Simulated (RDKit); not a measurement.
**One shape, several levels: C2H7NO (ethanolamine)**

We compute a comparison of 3 runs (MMFF94, UFF, extended Hückel) of C2H7NO (ethanolamine). Input form: a Python script.

The results are computed with RDKit 2026.09.1.

**1. The system as given**

C2H7NO has 11 atoms, charge 0, and is taken as a singlet. As SMILES, `NCCO`. Geometry: relaxed at GFN2-xTB. This is one conformer, not always the lowest.

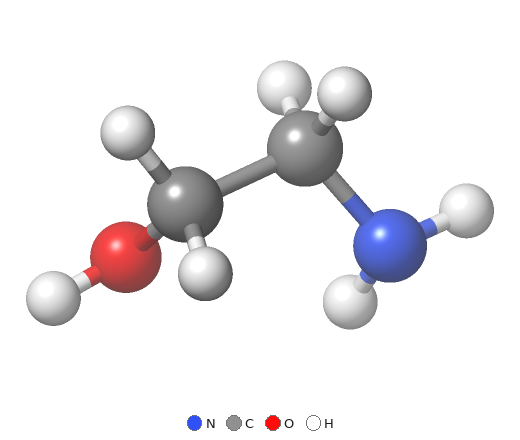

The structure, seen from a chosen angle (nitrogen blue, carbon grey, oxygen red, hydrogen white).

**2. A single-point energy at MMFF94 (run 1)**

mol.xyz reads:

```xyz
11

N     -0.755810     1.166880    -0.666330
C     -0.200460     0.568000     0.536010
C      0.772930    -0.538870     0.143030
O      0.024220    -1.624990    -0.365470
H     -1.174510     0.433810    -1.230320
H     -1.486360     1.828300    -0.426160
H      0.339890     1.342810     1.087180
H     -0.961240     0.129130     1.201450
H      1.460700    -0.151760    -0.619140
H      1.351660    -0.851540     1.023700
H      0.628980    -2.301760    -0.683960
```

run.py reads:

```python
# MMFF94 energy with RDKit
import json
import numpy as np
from rdkit import Chem
from rdkit.Chem import AllChem
from rdkit.Chem import rdDetermineBonds

m = Chem.MolFromXYZFile("mol.xyz")
rdDetermineBonds.DetermineBonds(m, charge=0)
print("perceived SMILES:", Chem.MolToSmiles(Chem.RemoveHs(m)))
symbols = [a.GetSymbol() for a in m.GetAtoms()]
start = m.GetConformer().GetPositions().copy()

props = AllChem.MMFFGetMoleculeProperties(m, mmffVariant="MMFF94")
ff = AllChem.MMFFGetMoleculeForceField(m, props)
e = ff.CalcEnergy()
g = np.array(ff.CalcGrad()).reshape(-1, 3)
print(f"MMFF94 energy {e:.5f} kcal/mol, gradient norm {np.linalg.norm(g):.4f} kcal/mol/angstrom")
print("atom  type  charge   gradient")
for i, a in enumerate(symbols):
    print(f"{a:<2}{i + 1:<3} {props.GetMMFFAtomType(i):4d} {props.GetMMFFPartialCharge(i):8.4f}  " + " ".join(f"{c:9.4f}" for c in g[i]))
names = ["Bond", "Angle", "StretchBend", "Oop", "Torsion", "VdW", "Ele"]
terms = []
for name in names:
    for other in names:
        getattr(props, f"SetMMFF{other}Term")(other == name)
    terms.append(AllChem.MMFFGetMoleculeForceField(m, props).CalcEnergy())
    print(f"{name:<12} {terms[-1]:11.5f} kcal/mol")
json.dump(dict(symbols=symbols, start=start.tolist(), energy=e, gradient=g.tolist(), charges_other=[props.GetMMFFPartialCharge(i) for i in range(len(symbols))], atom_types=[str(props.GetMMFFAtomType(i)) for i in range(len(symbols))], energy_term_names=names, energy_terms=terms), open("results.json", "w"))
```

Launch:

```console
$ python run.py
```

Standard output:

```text
perceived SMILES: NCCO
MMFF94 energy 17.47057 kcal/mol, gradient norm 28.2826 kcal/mol/angstrom
atom  type  charge   gradient
N 1      8  -0.9900     2.0119   -7.5501    0.3158
C 2      1   0.2700    -7.2085    2.0811   -8.8236
C 3      1   0.2800    -6.4201   -7.6204   -3.2279
O 4      6  -0.6800    10.9527    0.9180   -0.0243
H 5     23   0.3600     3.5556    4.9327    1.6882
H 6     23   0.3600     3.4852    0.4951   -1.3834
H 7      5   0.0000     0.5221   -0.3022   -1.4462
H 8      5   0.0000     3.4402   -7.1075    6.3576
H 9      5   0.0000    -1.9529    6.3471    0.3626
H 10     5   0.0000     2.2460    2.8076    3.5606
H 11    21   0.4000   -10.6322    4.9986    2.6206
Bond             0.22067 kcal/mol
Angle            0.71987 kcal/mol
StretchBend     -0.10115 kcal/mol
Oop              0.00000 kcal/mol
Torsion         -4.57281 kcal/mol
VdW              2.53917 kcal/mol
Ele             18.66481 kcal/mol
```

Wall time 0.22 s (1 thread of Arm Neoverse V1, shared host).

**3. The energy at UFF (run 2)**

mol.sdf reads:

```

     RDKit          3D

 11 10  0  0  0  0  0  0  0  0999 V2000
   -0.7558    1.1669   -0.6663 N   0  0  0  0  0  0  0  0  0  0  0  0
   -0.2005    0.5680    0.5360 C   0  0  0  0  0  0  0  0  0  0  0  0
    0.7729   -0.5389    0.1430 C   0  0  0  0  0  0  0  0  0  0  0  0
    0.0242   -1.6250   -0.3655 O   0  0  0  0  0  0  0  0  0  0  0  0
   -1.1745    0.4338   -1.2303 H   0  0  0  0  0  0  0  0  0  0  0  0
   -1.4864    1.8283   -0.4262 H   0  0  0  0  0  0  0  0  0  0  0  0
    0.3399    1.3428    1.0872 H   0  0  0  0  0  0  0  0  0  0  0  0
   -0.9612    0.1291    1.2014 H   0  0  0  0  0  0  0  0  0  0  0  0
    1.4607   -0.1518   -0.6191 H   0  0  0  0  0  0  0  0  0  0  0  0
    1.3517   -0.8515    1.0237 H   0  0  0  0  0  0  0  0  0  0  0  0
    0.6290   -2.3018   -0.6840 H   0  0  0  0  0  0  0  0  0  0  0  0
  2  1  1  0
  3  2  1  0
  4  3  1  0
  5  1  1  0
  6  1  1  0
  7  2  1  0
  8  2  1  0
  9  3  1  0
 10  3  1  0
 11  4  1  0
M  END
$$$$
```

run.py reads:

```python
# UFF energy with RDKit
import json
import numpy as np
from rdkit import Chem
from rdkit.Chem import AllChem

molecule = Chem.MolFromMolFile("mol.sdf", removeHs=False)
symbols = [a.GetSymbol() for a in molecule.GetAtoms()]
start = molecule.GetConformer().GetPositions().copy()

ff = AllChem.UFFGetMoleculeForceField(molecule)
e = ff.CalcEnergy()
g = np.array(ff.CalcGrad()).reshape(-1, 3)
print(f"UFF energy {e:.5f} kcal/mol, gradient norm {np.linalg.norm(g):.4f} kcal/mol/angstrom")
json.dump(dict(symbols=symbols, start=start.tolist(), energy=e, gradient=g.tolist()), open("results.json", "w"))
```

Launch:

```console
$ python run.py
```

Standard output:

```text
UFF energy 6.34960 kcal/mol, gradient norm 83.4964 kcal/mol/angstrom
```

It took 0.22 s on 1 thread of Arm Neoverse V1, shared host.

**4. The charge distribution at extended Hückel (run 3)**

mol.xyz is that of step 2.

job.py reads:

```python
import json
import numpy as np
from rdkit import Chem
from rdkit.Chem import AllChem
from rdkit.Chem import rdDetermineBonds
from rdkit.Chem import rdEHTTools

mol = Chem.MolFromXYZFile("mol.xyz")
symbols = [a.GetSymbol() for a in mol.GetAtoms()]
start = mol.GetConformer().GetPositions().copy()

ok, res = rdEHTTools.RunMol(mol, keepOverlapAndHamiltonianMatrices=True)
if not ok:
    raise RuntimeError("the extended Hueckel run failed")
eps = np.array(res.GetOrbitalEnergies())
nel = res.numElectrons
homo = (nel + 1) // 2 - 1
print(f"{res.numOrbitals} orbitals, {nel} valence electrons, sum of one-electron energies {res.totalEnergy:.4f} eV")
for i in range(max(0, homo - 5), min(len(eps), homo + 6)):
    print(f"{i + 1:4d} {eps[i]:10.4f} eV", "(HOMO)" if i == homo else "(LUMO)" if i == homo + 1 else "")
q = np.array(res.GetAtomicCharges())
print("Mulliken charges:", " ".join(f"{a}{i + 1}={c:+.3f}" for i, (a, c) in enumerate(zip(symbols, q))))
op = res.GetReducedOverlapPopulationMatrix()
pairs = [(k, i, op[i * (i + 1) // 2 + k]) for i in range(len(symbols)) for k in range(i) if abs(op[i * (i + 1) // 2 + k]) > 0.1]
print("reduced overlap populations above 0.1")
for k, i, p in pairs:
    print(f"  {symbols[k]}{k + 1}-{symbols[i]}{i + 1} {p:7.3f}")
json.dump(dict(symbols=symbols, start=start.tolist(), energy=res.totalEnergy * 23.060548, homo=eps[homo], lumo=eps[homo + 1] if homo + 1 < len(eps) else None, orbital_energies=eps.round(4).tolist(), charges_mulliken=q.tolist(), bond_orders=[[k + 1, i + 1, round(p, 4)] for k, i, p in pairs], nel=nel), open("results.json", "w"))
```

Launch:

```console
$ python job.py
```

Standard output:

```text
!!! Warning !!! Distance between atoms 11 and 4 (0.961867 A) is suspicious.
23 orbitals, 26 valence electrons, sum of one-electron energies -490.7500 eV
   8   -15.5236 eV
   9   -15.1895 eV
  10   -14.9651 eV
  11   -14.0821 eV
  12   -13.7070 eV
  13   -13.1287 eV (HOMO)
  14    -0.9853 eV (LUMO)
  15     0.8385 eV
  16     1.8360 eV
  17     3.7047 eV
  18     5.4969 eV
Mulliken charges: N1=-0.679 C2=+0.215 C3=+0.407 O4=-0.834 H5=+0.231 H6=+0.229 H7=+0.005 H8=-0.002 H9=+0.004 H10=+0.002 H11=+0.421
reduced overlap populations above 0.1
  N1-C2   0.678
  C2-C3   0.773
  C3-O4   0.559
  N1-H5   0.728
  N1-H6   0.727
  C2-H7   0.798
  C2-H8   0.784
  C3-H9   0.793
  C3-H10   0.792
  O4-H11   0.621
```

Wall time 0.22 s (1 thread of Arm Neoverse V1, shared host).

Atomic charges (e):

| atom | Mulliken |
| --- | --- |
| N1 | -0.679 |
| C2 | +0.215 |
| C3 | +0.407 |
| O4 | -0.834 |
| H5 | +0.231 |
| H6 | +0.229 |
| H7 | +0.005 |
| H8 | -0.002 |
| H9 | +0.004 |
| H10 | +0.002 |
| H11 | +0.421 |

**5. Overview of the runs**

| run | level | task | energy (Eh) | largest force (eV/Å) | wall time |
| --- | --- | --- | --- | --- | --- |
| 1 | MMFF94 | energy | 0.027841 | 0.522 | 0.22 s |
| 2 | UFF | energy | 0.010119 | 1.537 | 0.22 s |
| 3 | extended Hückel | properties | -18.034730 | – | 0.22 s |

**6. What came out**

```
                      quantity         value
run 3: sum of orbital energies  -18.03473 Eh
            run 3: HOMO energy     -13.13 eV
            run 3: LUMO energy      -0.99 eV
          run 3: HOMO–LUMO gap      12.14 eV
```

In words: Force-field and semi-empirical energies have zeros of their own, so their totals don't compare. All runs together took 0.66 s, the longest 0.22 s.
